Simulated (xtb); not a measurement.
GePNH₆: frequency calculation

- system: GePNH₆, SMILES [NH2][GeH2][PH2]
- method: GFN2-xTB (xtb 6.7.1)

The geometry was optimised with GFN2-xTB.

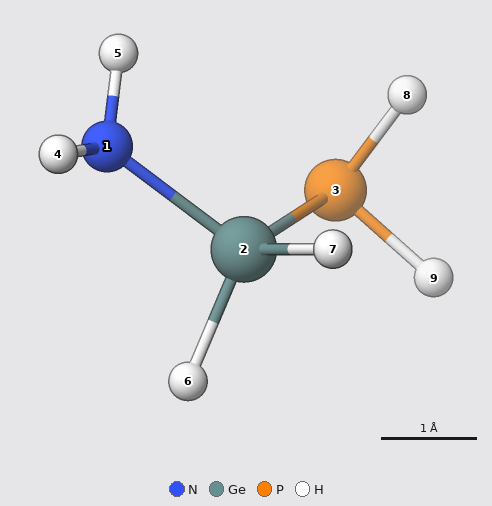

The structure (ball-and-stick view, seen at a tilt; atoms are numbered from 1 in the order of the input). Sticks mark near contacts. Bond lengths as drawn: Ge–H 1.51 to 1.53 Å, Ge–N 1.82 Å, Ge–P 2.29 Å, H–N 1.01 Å and H–P 1.39 Å.

The input (mol.coord):
```
$coord
     -2.057684982583      1.235673015632     -2.032948467611  n
      0.520411677461      0.995658900543      0.217753141341  ge
     -0.242848704276     -2.566720508773      2.569158255474  p
     -1.969737128742      2.630234203822     -3.330925753572  h
     -2.609201552055     -0.368609977870     -2.905661786486  h
      0.338695613317      3.400543264003      1.741344829320  h
      3.120429160550      1.107209433679     -1.053560109001  h
      0.939099397633     -4.139142719813      0.829911022152  h
      1.960798724173     -2.294864508484      3.964947765645  h
$end
```

File xtb.inp:
```
$symmetry
   desy=0.0001
$end
```

Launched with:
```bash
xtb mol.coord --input xtb.inp --gfn2 --hess > out.txt
```

The program's output:
```
* xtb version 6.7.1
   ID    Z sym.   atoms
    1    7 n      1
    2   32 ge     2
    3   15 p      3
    4    1 h      4-9

           -------------------------------------------------
          |                Calculation Setup                |
           -------------------------------------------------

          program call               : xtb mol.coord --input xtb.inp --gfn2 --hess
          coordinate file            : mol.coord
          omp threads                :                     1

           -------------------------------------------------
          |                 G F N 2 - x T B                 |
           -------------------------------------------------

      * Hamiltonian:
        H0-scaling (s, p, d)           1.850000    2.230000    2.230000
        zeta-weighting                 0.500000
      * Dispersion:
        s8                             2.700000
        a1                             0.520000
        a2                             5.000000
        s9                             5.000000
      * Repulsion:
        kExp                           1.500000    1.000000
        rExp                           1.000000
      * Coulomb:
        alpha                          2.000000
        third order                    shell-resolved
        anisotropic                    true
        a3                             3.000000
        a5                             4.000000
        cn-shift                       1.200000
        cn-exp                         4.000000
        max-rad                        5.000000

          ...................................................
          :                      SETUP                      :
          :.................................................:
          :  # basis functions                  30          :
          :  # atomic orbitals                  28          :
          :  # shells                           14          :
          :  # electrons                        20          :
          :  max. iterations                   250          :
          :  Hamiltonian                  GFN2-xTB          :
          :  restarted?                      false          :
          :  GBSA solvation                  false          :
          :  PC potential                    false          :
          :  electronic temp.          300.0000000     K    :
          :  accuracy                    1.0000000          :
          :  -> integral cutoff          0.2500000E+02      :
          :  -> integral neglect         0.1000000E-07      :
          :  -> SCF convergence          0.1000000E-05 Eh   :
          :  -> wf. convergence          0.1000000E-03 e    :
          :  Broyden damping             0.4000000          :
          :  net charge                          0          :
          :  unpaired electrons                  0          :
          ...................................................

 iter      E             dE          RMSdq      gap      omega  full diag
   1    -10.2037453 -0.102037E+02  0.848E+00    3.48       0.0  T
   2    -10.1105720  0.931733E-01  0.102E+01    4.66       1.0  T
   3    -10.4968327 -0.386261E+00  0.378E+00    5.13       1.0  T
   4    -10.4887450  0.808764E-02  0.283E+00    5.04       1.0  T
   5    -10.5009615 -0.122165E-01  0.369E-01    4.98       1.0  T
   6    -10.5010744 -0.112851E-03  0.147E-01    5.06       1.0  T
   7    -10.5010809 -0.646466E-05  0.559E-02    5.05       1.0  T
   8    -10.5010896 -0.871190E-05  0.863E-03    5.05       3.9  T
   9    -10.5010898 -0.207056E-06  0.268E-03    5.05      12.4  T
  10    -10.5010898  0.777458E-10  0.919E-04    5.05      36.3  T
  11    -10.5010898 -0.137523E-08  0.346E-04    5.05      96.4  T

   *** convergence criteria satisfied after 11 iterations ***

         #    Occupation            Energy/Eh            Energy/eV
      -------------------------------------------------------------
         1        2.0000           -0.6584786             -17.9181
       ...           ...                  ...                  ...
         4        2.0000           -0.5131684             -13.9640
         5        2.0000           -0.4694999             -12.7757
         6        2.0000           -0.4641852             -12.6311
         7        2.0000           -0.4420954             -12.0300
         8        2.0000           -0.4299764             -11.7003
         9        2.0000           -0.3932431             -10.7007
        10        2.0000           -0.3861576             -10.5079 (HOMO)
        11                         -0.2005036              -5.4560 (LUMO)
        12                         -0.1945228              -5.2932
        13                         -0.1228182              -3.3421
        14                         -0.0924240              -2.5150
        15                         -0.0541053              -1.4723
       ...                                ...                  ...
        28                          1.2113478              32.9625
      -------------------------------------------------------------
                  HL-Gap            0.1856539 Eh            5.0519 eV
             Fermi-level           -0.2933306 Eh           -7.9819 eV

 SCC (total)                   0 d,  0 h,  0 min,  0.012 sec
 SCC setup                      ...        0 min,  0.000 sec (  3.665%)
 Dispersion                     ...        0 min,  0.000 sec (  0.508%)
 classical contributions        ...        0 min,  0.000 sec (  0.254%)
 integral evaluation            ...        0 min,  0.002 sec ( 14.488%)
 iterations                     ...        0 min,  0.006 sec ( 49.967%)
 molecular gradient             ...        0 min,  0.003 sec ( 29.180%)
 printout                       ...        0 min,  0.000 sec (  1.745%)

         :::::::::::::::::::::::::::::::::::::::::::::::::::::
         ::                     SUMMARY                     ::
         :::::::::::::::::::::::::::::::::::::::::::::::::::::
         :: total energy             -10.421547928819 Eh    ::
         :: gradient norm              0.000049516474 Eh/a0 ::
         :: HOMO-LUMO gap              5.051900471587 eV    ::
         ::.................................................::
         :: SCC energy               -10.501086187647 Eh    ::
         :: -> isotropic ES            0.008850815057 Eh    ::
         :: -> anisotropic ES          0.001620803962 Eh    ::
         :: -> anisotropic XC          0.005085115896 Eh    ::
         :: -> dispersion             -0.004905365960 Eh    ::
         :: repulsion energy           0.079538258828 Eh    ::
         :: add. restraining           0.000000000000 Eh    ::
         :: total charge              -0.000000000000 e     ::
         :::::::::::::::::::::::::::::::::::::::::::::::::::::

           -------------------------------------------------
          |                Numerical Hessian                |
           -------------------------------------------------
step length          :   0.00500
SCC accuracy         :   0.30000
Hessian scale factor :   1.00000
frozen atoms in %    :   0.00000    0
RMS gradient         :   0.00005
estimated CPU  time      0.01 min

writing file <hessian>.

 projected vibrational frequencies (cm⁻¹)
eigval :       -0.00    -0.00    -0.00     0.00     0.00     0.00
eigval :       77.70   140.06   174.45   364.32   381.98   499.62
eigval :      591.17   621.80   653.32   721.59   728.02   795.26
eigval :      853.54  1128.76  1499.47  1737.14  1927.08  2256.60
eigval :     2324.13  3433.06  3460.23
           -------------------------------------------------
          |                Property Printout                |
           -------------------------------------------------

    * Orbital Energies and Occupations

         #    Occupation            Energy/Eh            Energy/eV
      -------------------------------------------------------------
         1        2.0000           -0.6584780             -17.9181
         2        2.0000           -0.6218696             -16.9219
         3        2.0000           -0.5821358             -15.8407
         4        2.0000           -0.5131676             -13.9640
         5        2.0000           -0.4694989             -12.7757
         6        2.0000           -0.4641841             -12.6311
         7        2.0000           -0.4420946             -12.0300
         8        2.0000           -0.4299753             -11.7002
         9        2.0000           -0.3932422             -10.7007
        10        2.0000           -0.3861560             -10.5078 (HOMO)
        11                         -0.2005032              -5.4560 (LUMO)
        12                         -0.1945220              -5.2932
        13                         -0.1228161              -3.3420
        14                         -0.0924226              -2.5149
        15                         -0.0541030              -1.4722
        16                         -0.0347207              -0.9448
        17                          0.0253753               0.6905
        18                          0.0386110               1.0507
        19                          0.0727934               1.9808
        20                          0.1356678               3.6917
        21                          0.1711964               4.6585
       ...                                ...                  ...
        28                          1.2113499              32.9625
      -------------------------------------------------------------
                  HL-Gap            0.1856528 Eh            5.0519 eV
             Fermi-level           -0.2933296 Eh           -7.9819 eV

     #   Z          covCN         q      C6AA      α(0)
     1   7 n        2.553    -0.376    29.743     8.100
     2  32 ge       3.643     0.169   168.669    23.333
     3  15 p        2.898    -0.115   165.547    23.119
     4   1 h        0.861     0.157     1.355     1.824
     5   1 h        0.861     0.158     1.346     1.818
     6   1 h        0.936    -0.042     3.891     3.084
     7   1 h        0.929    -0.044     3.957     3.110
     8   1 h        0.977     0.050     2.317     2.379
     9   1 h        0.977     0.044     2.386     2.414

 Mol. C6AA /au·bohr⁶  :       1641.757857
 Mol. C8AA /au·bohr⁸  :      77177.885353
 Mol. α(0) /au        :         69.178954

Wiberg/Mayer (AO) data.
largest (>0.10) Wiberg bond orders for each atom

 ---------------------------------------------------------------------------
     #   Z sym  total        # sym  WBO       # sym  WBO       # sym  WBO
 ---------------------------------------------------------------------------
     1   7 n    3.192 --     2 ge   1.143     4 h    0.952     5 h    0.951
     2  32 ge   3.835 --     1 n    1.143     3 p    0.962     6 h    0.829
                             7 h    0.802
     3  15 p    3.083 --     2 ge   0.962     9 h    0.960     8 h    0.955
     4   1 h    0.975 --     1 n    0.952
     5   1 h    0.975 --     1 n    0.951
     6   1 h    0.998 --     2 ge   0.829
     7   1 h    0.998 --     2 ge   0.802
     8   1 h    0.998 --     3 p    0.955
     9   1 h    0.998 --     3 p    0.960
 ---------------------------------------------------------------------------

Topologies differ in total number of bonds
Writing topology from bond orders to xtbtopo.mol

molecular dipole:
                 x           y           z       tot (Debye)
 q only:        0.149      -0.145      -0.286
   full:        0.442      -0.197      -0.611       1.982
molecular quadrupole (traceless):
                xx          xy          yy          xz          yz          zz
 q only:       -0.996      -0.423      -0.128       1.876      -0.346       1.124
  q+dip:       -1.161      -1.078      -0.751       2.882       0.706       1.912
   full:       -2.494      -1.527      -0.181       3.919       0.497       2.675

           -------------------------------------------------
          |               Frequency Printout                |
           -------------------------------------------------
 projected vibrational frequencies (cm⁻¹)
eigval :       -0.00    -0.00    -0.00     0.00     0.00     0.00
Molecule has no symmetry elements
It seems to be the C1 point group
eigval :       77.70   140.06   174.45   364.32   381.98   499.62
eigval :      591.17   621.80   653.32   721.59   728.02   795.26
eigval :      853.54  1128.76  1499.47  1737.14  1927.08  2256.60
eigval :     2324.13  3433.06  3460.23
 reduced masses (amu)
   1: 44.91   2: 46.58   3: 54.12   4: 23.48   5: 39.53   6: 25.93   7:  3.03   8: 21.53
   9:  5.71  10: 27.79  11: 18.15  12:  7.93  13:  4.58  14:  3.01  15: 17.05  16:  3.65
  17:  2.75  18:  4.38  19:  1.67  20:  1.94  21:  2.04  22:  1.80  23:  1.92  24:  1.86
  25:  1.98  26:  1.54  27:  2.09
 IR intensities (km·mol⁻¹)
   1:  0.29   2:  0.10   3:  0.85   4:  2.00   5:  0.01   6:  1.27   7:  8.89   8:  2.54
   9: 27.02  10: 27.37  11: 36.07  12:216.01  13: 50.82  14:238.85  15: 59.48  16: 53.97
  17: 16.83  18:331.43  19:202.72  20:  9.73  21: 30.64  22:466.11  23:417.38  24:111.93
  25:154.22  26:  1.64  27:  3.65
 Raman intensities (Ä⁴*amu⁻¹)
   1:  0.00   2:  0.00   3:  0.00   4:  0.00   5:  0.00   6:  0.00   7:  0.00   8:  0.00
   9:  0.00  10:  0.00  11:  0.00  12:  0.00  13:  0.00  14:  0.00  15:  0.00  16:  0.00
  17:  0.00  18:  0.00  19:  0.00  20:  0.00  21:  0.00  22:  0.00  23:  0.00  24:  0.00
  25:  0.00  26:  0.00  27:  0.00
 output can be read by thermo (or use thermo option).
 writing <g98.out> molden fake output.
 recommended (thermochemical) frequency scaling factor: 1.0
           -------------------------------------------------
          |             Thermodynamic Functions             |
           -------------------------------------------------

c1  symmetry found (for desy threshold:  0.10E-03) used in thermo

          ...................................................
          :                      SETUP                      :
          :.................................................:
          :  # frequencies                          21      :
          :  # imaginary freq.                       0      :
          :  linear?                             false      :
          :  only rotor calc.                    false      :
          :  symmetry                               c1      :
          :  rotational number                       1      :
          :  scaling factor                  1.0000000      :
          :  rotor cutoff                   50.0000000 cm⁻¹ :
          :  imag. cutoff                  -20.0000000 cm⁻¹ :
          :.................................................:

    mode    ω/cm⁻¹     T·S(HO)/kcal·mol⁻¹    T·S(FR)/kcal·mol⁻¹   T·S(vib)
   ------------------------------------------------------------------------
       1     77.70    -1.17713 ( 85.36%)    -0.92547 ( 14.64%)    -1.14030
       2    140.06    -0.83571 ( 98.40%)    -0.75113 (  1.60%)    -0.83436
       3    174.45    -0.71169 ( 99.33%)    -0.68615 (  0.67%)    -0.71152
   ------------------------------------------------------------------------

   temp. (K)  partition function   enthalpy   heat capacity  entropy
                                   cal/mol     cal/K/mol   cal/K/mol   J/K/mol
 298.15  VIB   23.4                 2362.493     16.028     14.059
         ROT  0.909E+05              888.752      2.981     25.671
         INT  0.213E+07             3251.246     19.009     39.730
         TR   0.133E+28             1481.254      4.968     40.333
         TOT                        4732.4997    23.9775    80.0626   334.9819

       T/K    H(0)-H(T)+PV         H(T)/Eh          T*S/Eh         G(T)/Eh
   ------------------------------------------------------------------------
    298.15    0.754172E-02    0.630591E-01    0.380403E-01    0.250187E-01
   ------------------------------------------------------------------------

         :::::::::::::::::::::::::::::::::::::::::::::::::::::
         ::                  THERMODYNAMIC                  ::
         :::::::::::::::::::::::::::::::::::::::::::::::::::::
         :: total free energy         -10.396529200633 Eh   ::
         ::.................................................::
         :: total energy              -10.421547928970 Eh   ::
         :: zero point energy           0.055517335002 Eh   ::
         :: G(RRHO) w/o ZPVE           -0.030498606665 Eh   ::
         :: G(RRHO) contrib.            0.025018728337 Eh   ::
         :::::::::::::::::::::::::::::::::::::::::::::::::::::

           -------------------------------------------------
          | TOTAL ENERGY              -10.421547928970 Eh   |
          | TOTAL ENTHALPY            -10.358488875608 Eh   |
          | TOTAL FREE ENERGY         -10.396529200633 Eh   |
          | GRADIENT NORM               0.000049391924 Eh/α |
          | HOMO-LUMO GAP               5.051870064865 eV   |
           -------------------------------------------------

------------------------------------------------------------------------
------------------------------------------------------------------------
 total:
 *  cpu-time:     0 d,  0 h,  0 min,  0.445 sec
 * ratio c/w:     0.997 speedup
 SCF:
 *  cpu-time:     0 d,  0 h,  0 min,  0.011 sec
 * ratio c/w:     0.953 speedup
 analytical hessian:
 *  cpu-time:     0 d,  0 h,  0 min,  0.414 sec
 * ratio c/w:     0.999 speedup
```

Standard error:
```
normal termination of xtb
```

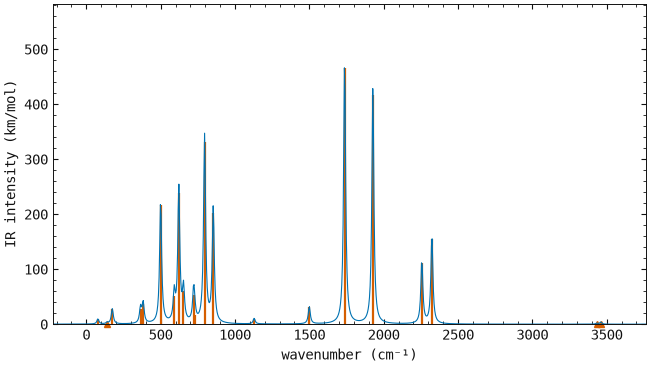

Harmonic infrared spectrum, unscaled: sticks (degenerate modes added up, dark ones marked on the axis) with a Lorentzian envelope of 16 cm⁻¹ full width, scaled to the tallest stick. 21 modes from 78 to 3460 cm⁻¹, none imaginary. The strongest line is at 1737 cm⁻¹ (466 km/mol).

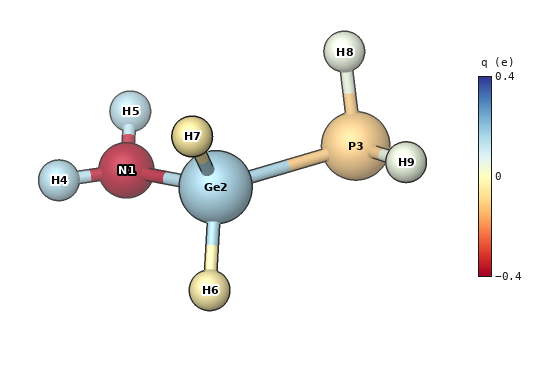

Mulliken charges, as the colour of each atom (ball-and-stick view, seen at a tilt; atoms are numbered from 1 in the order of the input). By element: N −0.38, Ge +0.17, P −0.12 and H −0.04 to +0.16 e.

Key numbers:

| quantity | value |
| --- | --- |
| outcome | converged |
| electrons treated | 20 |
| total energy | −10.421548 hartree |
| dispersion energy | −0.004905 hartree |
| basis functions | 30 |
| HOMO | −10.51 eV |
| LUMO | −5.46 eV |
| zero-point energy | 0.055517 hartree |
| dipole moment | 1.98 D |
| wavenumbers, lowest and highest | 78 and 3460 cm⁻¹ |
| hardware | 1 thread of Intel Xeon @ 2.50GHz (Skylake/Cascade Lake), 189 GiB of memory available, shared host |
| peak memory | 0.072 GiB |

Notes:

Settings chosen away from the usual ones: method = gfn2-xtb; task = frequencies; x = {"symmetry_threshold": 0.0001}; geo = {"prev": "A"}.
